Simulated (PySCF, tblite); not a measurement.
# MnN₂H₄ (sextet): changes of charge

Wanted: changes of charge for MnN₂H₄ (sextet) (`[NH2][Mn][NH2]`).

Programs: tblite 0.8.0 and PySCF 2.14.0, with routines of our own; each step states its level. All values are computed. Atoms count from 0.

## Step 1: The starting structure

7 atoms, charge 0, multiplicity 6; geometry from: start built from the parent or by distance geometry.

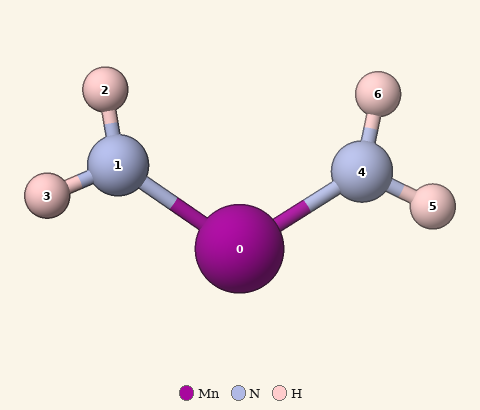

The starting geometry (manganese purple, nitrogen light blue, hydrogen pink); sticks join atoms by distance alone.

## Step 2: Geometry optimisation with GFN2-xTB

Job settings and geometry (Å):

```
{"job": {"kind": "relax", "xc": "GFN2-xTB", "basis": "xTB"}, "charge": 0, "multiplicity": 6}
Mn     0.603800    -0.867400    -0.025300
N      0.039200    -0.021500     1.603000
H     -0.498600     0.790900     1.801200
H      0.301900    -0.368000     2.525200
N     -0.031500    -0.004200    -1.610400
H      0.183500    -0.357700    -2.556900
H     -0.591700     0.837800    -1.791000
```

On the command line:

```bash
> OMP_NUM_THREADS=1 python redox_run.py task.json out
```

The driver reads the jobs from task.json and runs them one after another.

Standard output:

```text
step      E/eV     max force
  0    -286.39695    1.049
  1    -286.41574    0.316
  2    -286.41772    0.147
  3    -286.41940    0.110
  4    -286.41995    0.078
  5    -286.42013    0.059
  6    -286.42027    0.047
  7    -286.42041    0.050
  8    -286.42048    0.024
  9    -286.42051    0.013
 10    -286.42052    0.016
 11    -286.42055    0.024
 12    -286.42057    0.023
 13    -286.42060    0.015
 14    -286.42061    0.014
 15    -286.42062    0.013
 16    -286.42063    0.012
 17    -286.42063    0.006
```

Step by step:

```
step  energy from step 0 (eV)  largest force (eV/Å)
   0                   0.0000                1.0487
   1                  -0.0188                0.3157
   2                  -0.0208                0.1466
   3                  -0.0224                0.1101
   4                  -0.0230                0.0777
   5                  -0.0232                0.0586
   6                  -0.0233                0.0470
   7                  -0.0235                0.0498
   8                  -0.0235                0.0242
   9                  -0.0236                0.0135
  10                  -0.0236                0.0158
  11                  -0.0236                0.0239
  12                  -0.0236                0.0229
  13                  -0.0236                0.0154
  14                  -0.0237                0.0140
  15                  -0.0237                0.0127
  16                  -0.0237                0.0116
  17                  -0.0237                0.0062
```

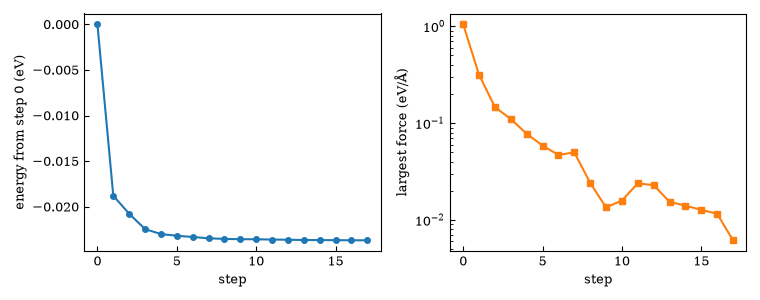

Energy and largest force along the relaxation.

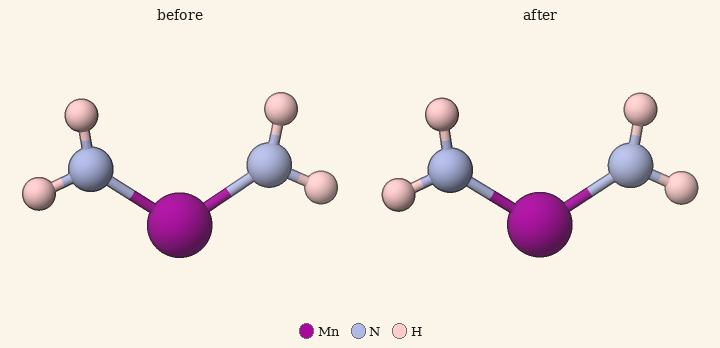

The geometry before (left) and after (right).

Close pairs (by a distance rule), those that changed most:

```csv
bond,before (Å),after (Å),change (Å)
N1–H2,0.994,1.018,+0.024
N4–H5,1.033,1.017,-0.016
N4–H6,1.027,1.018,-0.010
Mn0–N4,1.913,1.921,+0.007
N1–H3,1.020,1.017,-0.002
Mn0–N1,1.920,1.921,+0.001
```

The final coordinates are the input of the step that follows.

## Step 3: Infrared spectrum with GFN2-xTB

Job settings and geometry (Å):

```
{"job": {"kind": "ir", "xc": "GFN2-xTB", "basis": "xTB"}, "charge": 0, "multiplicity": 6}
Mn     0.588745    -0.862149    -0.026651
N      0.051935    -0.023834     1.615788
H     -0.512038     0.804554     1.794076
H      0.309600    -0.378953     2.533456
N     -0.026860    -0.003214    -1.630619
H      0.187134    -0.356591    -2.560315
H     -0.591859     0.829996    -1.779889
```

Standard output:

```text
mode    cm-1     km/mol
  1     107.4      5.21
  2     282.4     65.01
  3     283.3     11.74
  4     333.2     31.77
  5     354.2    151.65
  6     462.7     52.34
  7     467.3    111.56
  8     525.3      0.03
  9     548.7    411.82
 10    1491.1     37.72
 11    1494.5     11.09
 12    3360.8      8.92
 13    3363.7      5.51
 14    3377.9      0.84
 15    3380.1      1.46
ZPE 118.625  H(298)-E 137.076  G(298)-E 41.307 kJ/mol  S 321.21 J/(mol K)
```

Which atoms move in the most intense modes:

```csv
cm⁻¹,km/mol,atoms
282,65.0,"H3 22 %, H2 22 %, H5 22 %, H6 21 %"
283,11.7,"H2 27 %, H6 26 %, H3 23 %, H5 21 %"
333,31.8,"H5 34 %, H3 32 %, H6 15 %, H2 14 %"
354,151.7,"H5 18 %, H3 18 %, H2 17 %, H6 17 %"
463,52.3,"N4 41 %, N1 38 %"
467,111.6,"N1 32 %, N4 29 %, Mn0 29 %"
549,411.8,"H2 24 %, H6 23 %, H3 16 %, H5 15 %"
1491,37.7,"H5 24 %, H6 23 %, H3 22 %, H2 22 %"
```

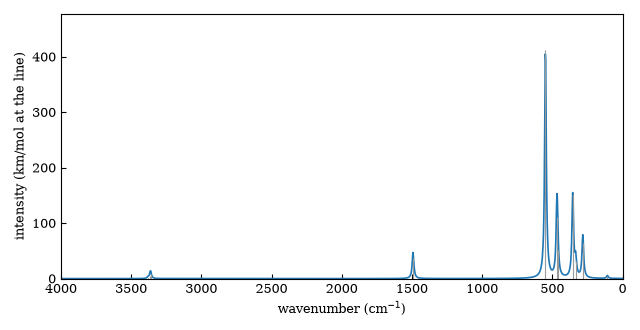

The infrared spectrum from these modes, unscaled. Lines are broadened to a width of 14 cm⁻¹ (Lorentzian).

## Step 4: Geometry optimisation at BP86-D3(BJ)/ma-def2-SVP

Settings changed since step 3:

```diff
@@ -1,2 +1,2 @@
-{"job": {"kind": "ir", "xc": "GFN2-xTB", "basis": "xTB"}, "charge": 0, "multiplicity": 6}
+{"job": {"xc": "BP86", "basis": "ma-def2-SVP", "d3": "d3bj", "grid": 1, "kind": "geom"}, "charge": 0, "multiplicity": 6}
 Mn     0.588745    -0.862149    -0.026651
```

Standard output:

```text
step   0  E = -1262.86888618  max force = 0.028557
step   1  E = -1262.87949865  max force = 0.017298
step   2  E = -1262.88356859  max force = 0.011809
step   3  E = -1262.88840030  max force = 0.003629
step   4  E = -1262.88919911  max force = 0.003349
step   5  E = -1262.89036466  max force = 0.002786
step   6  E = -1262.89078664  max force = 0.001356
step   7  E = -1262.88961399  max force = 0.015413
step   8  E = -1262.89122712  max force = 0.002887
step   9  E = -1262.89158139  max force = 0.002687
step  10  E = -1262.89189769  max force = 0.001516
step  11  E = -1262.89401705  max force = 0.015430
step  12  E = -1262.89470957  max force = 0.009232
step  13  E = -1262.89569208  max force = 0.002578
step  14  E = -1262.89578593  max force = 0.001606
step  15  E = -1262.89581455  max force = 0.000468
step  16  E = -1262.89582151  max force = 0.000435
optimisation converged
```

Wall time 1.8 min (1 thread of Arm Neoverse V2, shared host).

Step by step: (the energy doesn't fall at every step)

```
step  energy from step 0 (eV)  largest force component (eV/Å)
   0                   0.0000                          1.4685
   1                  -0.2888                          0.8895
   2                  -0.3995                          0.6072
   3                  -0.5310                          0.1866
   4                  -0.5527                          0.1722
   5                  -0.5845                          0.1433
   6                  -0.5959                          0.0697
   7                  -0.5640                          0.7926
   8                  -0.6079                          0.1485
   9                  -0.6176                          0.1382
  10                  -0.6262                          0.0780
  11                  -0.6838                          0.7934
  12                  -0.7027                          0.4747
  13                  -0.7294                          0.1326
  14                  -0.7320                          0.0826
  15                  -0.7328                          0.0241
  16                  -0.7329                          0.0224
```

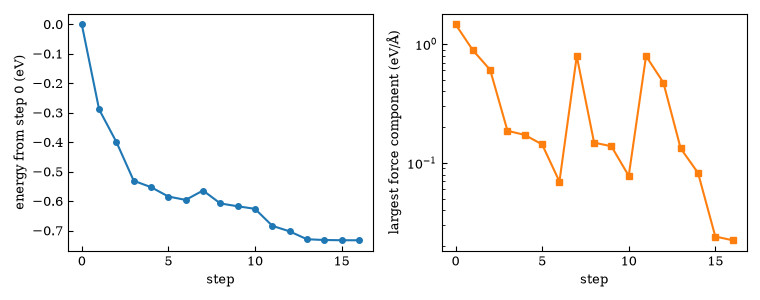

Energy and force, step by step.

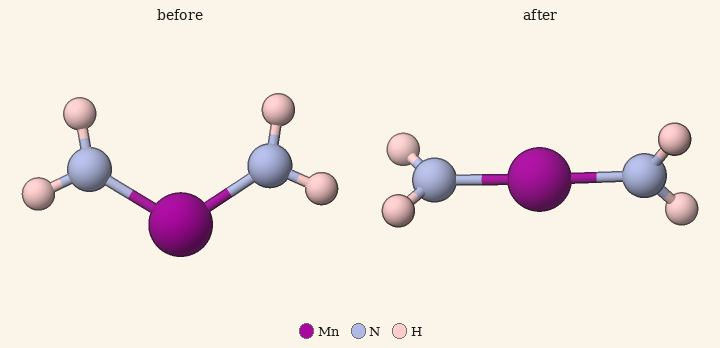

The geometry before (left) and after (right).

Distances of close pairs at the start and the end, largest changes first:

| bond | before (Å) | after (Å) | change (Å) |
| --- | --- | --- | --- |
| Mn0–N4 | 1.921 | 1.889 | -0.031 |
| Mn0–N1 | 1.921 | 1.889 | -0.031 |
| N1–H3 | 1.017 | 1.028 | +0.010 |
| N4–H5 | 1.017 | 1.028 | +0.010 |
| N4–H6 | 1.018 | 1.028 | +0.010 |
| N1–H2 | 1.018 | 1.028 | +0.010 |

The next job starts from the end point, and lists it.

```
                         at the end point                value
rotational constants (GHz, main isotopes)  181.4, 3.997, 3.995
                        dipole moment (D)                 0.02
                                     ⟨S²⟩                8.762
```

## Step 5: Single point (MnN2H4 (sextet)): PBE0-D3(BJ)/ma-def2-SVP

Geometry: BP86-D3(BJ)/ma-def2-SVP.

Job settings and geometry (Å):

```
{"job": {"kind": "sp", "xc": "PBE0", "basis": "ma-def2-SVP", "d3": "d3bj", "grid": 2}, "charge": 0, "multiplicity": 6}
Mn     0.021953    -0.025001    -0.008461
N      0.040903    -0.018561     1.880767
H     -0.765348     0.146595     2.495992
H      0.859415    -0.175768     2.481905
N     -0.032538     0.016884    -1.896528
H     -0.208235    -0.781666    -2.518898
H      0.090528     0.847334    -2.488986
```

Standard output:

```text
coarse grid: 27584 points
cycle   1  E = -1253.0122302579  dE =  7.980e+00  |g| = 2.694e+00  |ddm| = 2.028e+01
cycle   2  E = -1230.8055733235  dE =  2.221e+01  |g| = 5.510e+00  |ddm| = 2.520e+01
cycle   3  E = -1249.9398380765  dE = -1.913e+01  |g| = 4.215e+00  |ddm| = 2.012e+01
cycle   4  E = -1251.8384441958  dE = -1.899e+00  |g| = 4.121e+00  |ddm| = 8.479e-01
cycle   5  E = -1251.2906674075  dE =  5.478e-01  |g| = 4.151e+00  |ddm| = 3.852e-01
cycle   6  E = -1251.2614040264  dE =  2.926e-02  |g| = 4.152e+00  |ddm| = 1.086e-01
cycle   7  E = -1251.2350759856  dE =  2.633e-02  |g| = 4.160e+00  |ddm| = 3.173e-01
cycle   8  E = -1251.2213249412  dE =  1.375e-02  |g| = 4.160e+00  |ddm| = 4.152e-01
cycle   9  E = -1251.2749432362  dE = -5.362e-02  |g| = 4.162e+00  |ddm| = 3.612e-01
cycle  10  E = -1173.6975871641  dE =  7.758e+01  |g| = 5.594e+00  |ddm| = 2.708e+01
cycle  11  E = -1245.9022216820  dE = -7.220e+01  |g| = 4.752e+00  |ddm| = 2.721e+01
...
cycle  51  E = -1262.2924068625  dE = -1.015e+01  |g| = 4.401e-01  |ddm| = 2.950e+00
cycle  52  E = -1262.3807647034  dE = -8.836e-02  |g| = 8.944e-02  |ddm| = 4.528e-01
cycle  53  E = -1262.3836140879  dE = -2.849e-03  |g| = 6.432e-02  |ddm| = 1.327e-01
cycle  54  E = -1262.3855634538  dE = -1.949e-03  |g| = 1.743e-02  |ddm| = 6.894e-02
cycle  55  E = -1262.3858275583  dE = -2.641e-04  |g| = 3.470e-03  |ddm| = 2.932e-02
cycle  56  E = -1262.3858464129  dE = -1.885e-05  |g| = 2.085e-03  |ddm| = 9.716e-03
cycle  57  E = -1262.3858493266  dE = -2.914e-06  |g| = 1.044e-03  |ddm| = 3.400e-03
cycle  58  E = -1262.3858504191  dE = -1.093e-06  |g| = 2.244e-04  |ddm| = 2.210e-03
cycle  59  E = -1262.3858504647  dE = -4.559e-08  |g| = 4.305e-05  |ddm| = 5.784e-04
cycle  60  E = -1262.3858504667  dE = -1.961e-09  |g| = 1.812e-05  |ddm| = 1.260e-04
converged SCF energy = -1262.3858504667
```

It took 53 s on 1 thread of Arm Neoverse V2, shared host.

## Step 6: Single point (MnN2H4− (quintet)): PBE0-D3(BJ)/ma-def2-SVP

Geometry: BP86-D3(BJ)/ma-def2-SVP, that of another charge or spin state.

Settings changed since step 5:

```diff
@@ -1,2 +1,2 @@
-{"job": {"kind": "sp", "xc": "PBE0", "basis": "ma-def2-SVP", "d3": "d3bj", "grid": 2}, "charge": 0, "multiplicity": 6}
+{"job": {"kind": "sp", "xc": "PBE0", "basis": "ma-def2-SVP", "d3": "d3bj", "grid": 2}, "charge": -1, "multiplicity": 5}
 Mn     0.021953    -0.025001    -0.008461
```

Standard output:

```text
coarse grid: 27584 points
cycle   1  E = -1253.1936595442  dE =  7.798e+00  |g| = 2.703e+00  |ddm| = 2.030e+01
cycle   2  E = -1229.3764616872  dE =  2.382e+01  |g| = 5.622e+00  |ddm| = 2.536e+01
cycle   3  E = -1250.1529635678  dE = -2.078e+01  |g| = 4.202e+00  |ddm| = 2.036e+01
cycle   4  E = -1252.2579651814  dE = -2.105e+00  |g| = 4.117e+00  |ddm| = 9.476e-01
cycle   5  E = -1251.7399044828  dE =  5.181e-01  |g| = 4.160e+00  |ddm| = 6.533e-01
cycle   6  E = -1251.7407180113  dE = -8.135e-04  |g| = 4.160e+00  |ddm| = 2.494e-03
cycle   7  E = -1252.4298396660  dE = -6.891e-01  |g| = 4.140e+00  |ddm| = 1.824e+00
cycle   8  E = -1251.5138195767  dE =  9.160e-01  |g| = 4.199e+00  |ddm| = 1.788e+00
cycle   9  E = -1252.5594506291  dE = -1.046e+00  |g| = 4.136e+00  |ddm| = 1.845e+00
cycle  10  E = -1175.4480904219  dE =  7.711e+01  |g| = 5.187e+00  |ddm| = 1.312e+02
cycle  11  E = -1244.7476804121  dE = -6.930e+01  |g| = 4.889e+00  |ddm| = 1.289e+02
...
cycle  45  E = -1262.3807879207  dE = -5.671e-02  |g| = 1.308e-01  |ddm| = 1.152e+00
cycle  46  E = -1262.3921790059  dE = -1.139e-02  |g| = 5.013e-02  |ddm| = 1.022e+00
cycle  47  E = -1262.3943798375  dE = -2.201e-03  |g| = 2.469e-02  |ddm| = 6.260e-01
cycle  48  E = -1262.3949085602  dE = -5.287e-04  |g| = 2.165e-02  |ddm| = 2.903e-01
cycle  49  E = -1262.3953302039  dE = -4.216e-04  |g| = 1.084e-02  |ddm| = 2.036e-01
cycle  50  E = -1262.3955096302  dE = -1.794e-04  |g| = 4.041e-03  |ddm| = 2.690e-01
cycle  51  E = -1262.3955206675  dE = -1.104e-05  |g| = 6.389e-04  |ddm| = 4.832e-02
cycle  52  E = -1262.3955210252  dE = -3.577e-07  |g| = 1.243e-04  |ddm| = 5.781e-03
cycle  53  E = -1262.3955210458  dE = -2.065e-08  |g| = 6.084e-05  |ddm| = 1.120e-03
cycle  54  E = -1262.3955210510  dE = -5.178e-09  |g| = 1.916e-05  |ddm| = 1.357e-03
converged SCF energy = -1262.3955210510
```

Wall time 43 s (1 thread of Arm Neoverse V2, shared host).

## Step 7: Geometry optimisation with GFN2-xTB

This step treats MnN2H4− (quintet).

Job settings and geometry (Å):

```
{"job": {"kind": "relax", "xc": "GFN2-xTB", "basis": "xTB"}, "charge": -1, "multiplicity": 5}
Mn     0.038200    -0.031100    -0.013700
N      0.030200    -0.009900     1.857800
H     -0.747900     0.139000     2.499200
H      0.856900    -0.161100     2.461300
N     -0.035800     0.013000    -1.885200
H     -0.219200    -0.783400    -2.527700
H      0.091000     0.853200    -2.500000
```

Standard output:

```text
step      E/eV     max force
  0    -291.93312    1.205
  1    -291.96119    0.261
  2    -291.96615    0.280
  3    -291.97632    0.432
  4    -291.98809    0.471
  5    -291.99572    0.304
  6    -291.99910    0.138
  7    -292.00084    0.148
  8    -292.00132    0.073
  9    -292.00143    0.038
 10    -292.00148    0.035
 11    -292.00155    0.045
 12    -292.00165    0.061
 13    -292.00181    0.059
 14    -292.00207    0.100
 15    -292.00265    0.172
 16    -292.00374    0.296
 17    -292.00560    0.334
 18    -292.00820    0.524
 19    -292.01681    0.445
 20    -292.01982    0.247
 21    -292.02174    0.089
 22    -292.02207    0.085
 23    -292.02256    0.081
 24    -292.02365    0.079
 25    -292.02469    0.100
 26    -292.02567    0.103
 27    -292.02640    0.102
 28    -292.02717    0.083
 29    -292.02775    0.050
 30    -292.02801    0.050
 31    -292.02826    0.056
 32    -292.02874    0.084
 33    -292.03000    0.119
 34    -292.03347    0.311
 35    -292.03800    0.279
 36    -292.04176    0.652
 37    -292.05161    0.532
 38    -292.05608    0.096
 39    -292.06133    0.271
 40    -292.06299    0.531
 41    -292.06777    0.208
 42    -292.07056    0.139
 43    -292.07490    0.165
 44    -292.07726    0.224
 45    -292.08032    0.176
 46    -292.08387    0.150
 47    -292.08540    0.593
 48    -292.06967    0.874
 49    -292.08749    0.255
 50    -292.08683    0.523
 51    -292.09081    0.134
 52    -292.09165    0.066
 53    -292.09242    0.047
 54    -292.09256    0.022
 55    -292.09270    0.028
 56    -292.09277    0.026
 57    -292.09285    0.024
 58    -292.09289    0.019
 59    -292.09296    0.026
 60    -292.09309    0.042
 61    -292.09334    0.055
 62    -292.09362    0.054
 63    -292.09386    0.045
 64    -292.09405    0.046
 65    -292.09421    0.051
 66    -292.09450    0.061
 67    -292.09514    0.083
 68    -292.09602    0.161
 69    -292.09668    0.207
 70    -292.09853    0.142
 71    -292.10003    0.202
 72    -292.10012    0.118
 73    -292.10100    0.066
 74    -292.10113    0.046
 75    -292.10122    0.047
 76    -292.10129    0.013
 77    -292.10136    0.016
 78    -292.10145    0.020
 79    -292.10155    0.020
 80    -292.10160    0.014
 81    -292.10161    0.010
 82    -292.10163    0.011
 83    -292.10166    0.015
 84    -292.10174    0.025
 85    -292.10192    0.038
 86    -292.10223    0.056
 87    -292.10253    0.055
 88    -292.10273    0.016
 89    -292.10275    0.033
 90    -292.10276    0.011
 91    -292.10277    0.011
 92    -292.10279    0.011
 93    -292.10283    0.016
 94    -292.10289    0.023
 95    -292.10301    0.023
 96    -292.10314    0.023
 97    -292.10321    0.017
 98    -292.10323    0.011
 99    -292.10324    0.013
100    -292.10325    0.005
```

The steps of the relaxation: (not every step is listed)

```csv
step,energy from step 0 (eV),largest force (eV/Å)
0,0.0000,1.2047
1,-0.0281,0.2613
2,-0.0330,0.2796
3,-0.0432,0.4316
4,-0.0550,0.4715
5,-0.0626,0.3035
6,-0.0660,0.1378
7,-0.0677,0.1476
8,-0.0682,0.0727
16,-0.0706,0.2959
24,-0.0905,0.0791
32,-0.0956,0.0841
40,-0.1299,0.5309
48,-0.1365,0.8738
56,-0.1596,0.0262
64,-0.1609,0.0457
72,-0.1670,0.1179
80,-0.1685,0.0136
88,-0.1696,0.0162
95,-0.1699,0.0228
96,-0.1700,0.0228
97,-0.1701,0.0175
98,-0.1701,0.0110
99,-0.1701,0.0131
100,-0.1701,0.0047
```

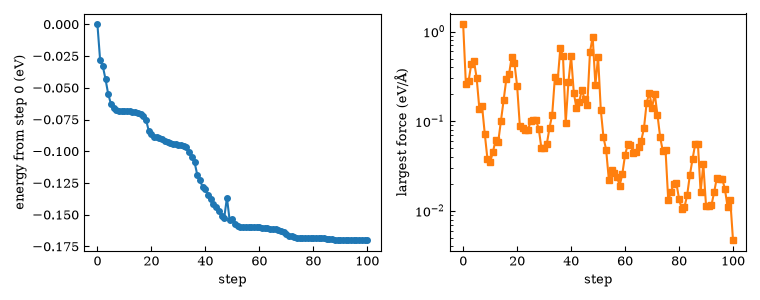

Energy and force, step by step.

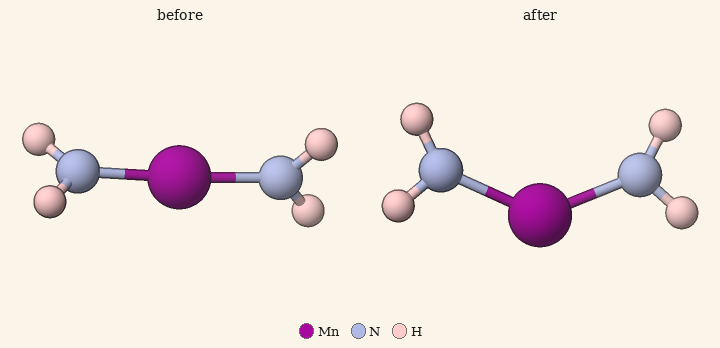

Before and after, at one scale.

Distances of close pairs at the start and the end, largest changes first:

```
  bond  before (Å)  after (Å)  change (Å)
Mn0–N1       1.872      1.990      +0.119
Mn0–N4       1.873      1.990      +0.116
 N4–H6       1.049      1.020      -0.029
 N4–H5       1.040      1.026      -0.014
 N1–H3       1.035      1.026      -0.009
 N1–H2       1.019      1.020      +0.001
```

The end geometry stands in the next job.

## Step 8: Vibrational analysis with GFN2-xTB

Job settings and geometry (Å):

```
{"job": {"kind": "ir", "xc": "GFN2-xTB", "basis": "xTB"}, "charge": -1, "multiplicity": 5}
Mn     0.441456    -0.584646    -0.032176
N      0.002365     0.001793     1.818241
H     -0.539503     0.723475     2.293194
H      0.414859    -0.543376     2.583217
N     -0.047649     0.068005    -1.847248
H      0.342786    -0.451263    -2.641076
H     -0.600968     0.805637    -2.282515
```

Standard output:

```text
mode    cm-1     km/mol
  1      60.7      7.54
  2     176.8     86.62
  3     192.2      0.18
  4     231.2     59.32
  5     308.4    104.63
  6     410.5     96.78
  7     413.9      0.74
  8     426.1    167.43
  9     431.4    186.15
 10    1603.1      8.66
 11    1604.9      1.99
 12    3221.7    137.13
 13    3231.2    100.29
 14    3323.0     47.94
 15    3325.5     82.76
ZPE 113.410  H(298)-E 134.021  G(298)-E 34.307 kJ/mol  S 334.44 J/(mol K)
```

The strongest bands and the atoms that carry them (share of the mass-weighted mode):

```
cm⁻¹  km/mol                               atoms
 177    86.6  H5 24 %, H3 23 %, H2 17 %, H6 17 %
 308   104.6  H3 19 %, H5 18 %, N1 18 %, N4 17 %
 410    96.8                    N1 40 %, N4 40 %
 426   167.4  H2 32 %, H6 25 %, H3 12 %, N1 12 %
 431   186.2          Mn0 29 %, N4 29 %, N1 28 %
3222   137.1                    H3 56 %, H5 37 %
3231   100.3                    H5 56 %, H3 37 %
3326    82.8                    H6 82 %, H2 11 %
```

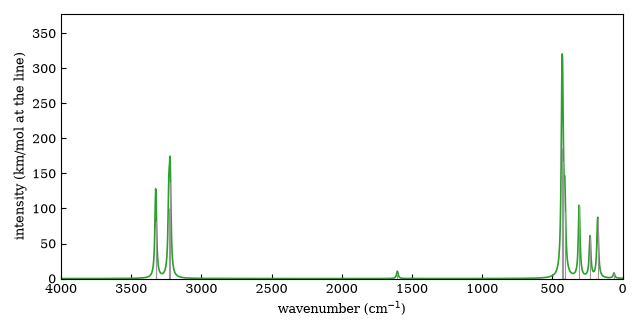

The infrared spectrum from these modes, unscaled. Lines are broadened to a width of 14 cm⁻¹ (Lorentzian).

[end of part 1 of 4]
